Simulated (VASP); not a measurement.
# AlGa₃As₄: zone-centre modes as displacements

AlGa₃As₄ (space group P4̄3m, No. 215). The arrows show how the atoms move in two of the vibrations at the zone centre; half a period later all arrows turn round. Modes computed with LDA in VASP, at the computed lattice constants.

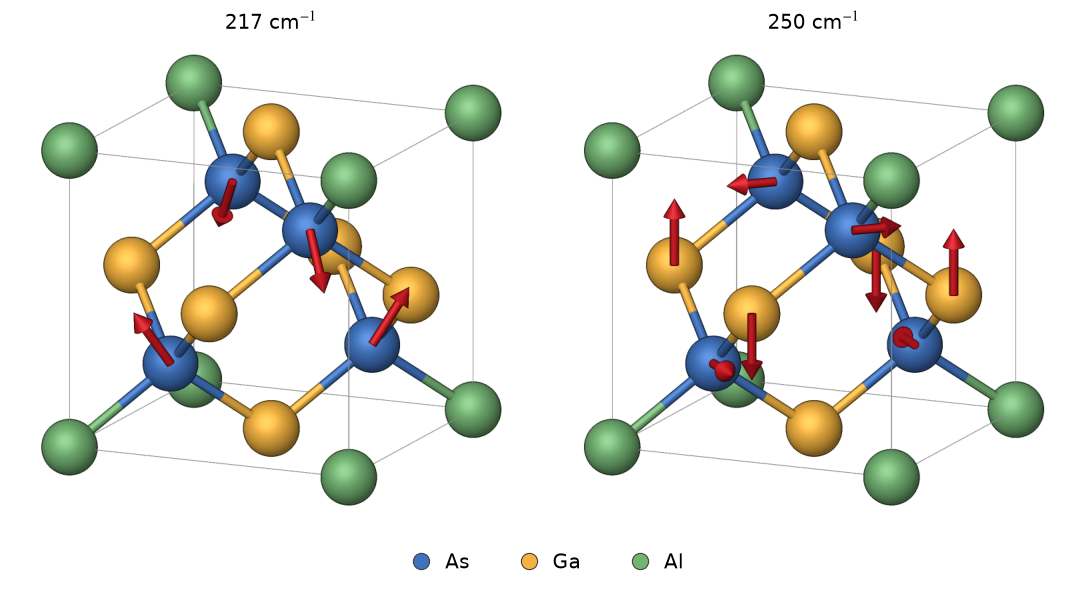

- The mode at 217 cm⁻¹ is twofold, so the motion can also point elsewhere; in it only As atoms move.
- The mode at 250 cm⁻¹ is threefold, so the motion can also point elsewhere; in it only As and Ga atoms move.

The structure was drawn up for calculations; no measured crystal of this kind stands behind it.

Measured cost: 1.9 min on 16 MPI ranks of Intel Xeon 6975P-C (Granite Rapids), shared host (VASP, finite displacements, LDA, AlGa3As4, 8 atoms, k-mesh 4×4×4, cutoff 500 eV).
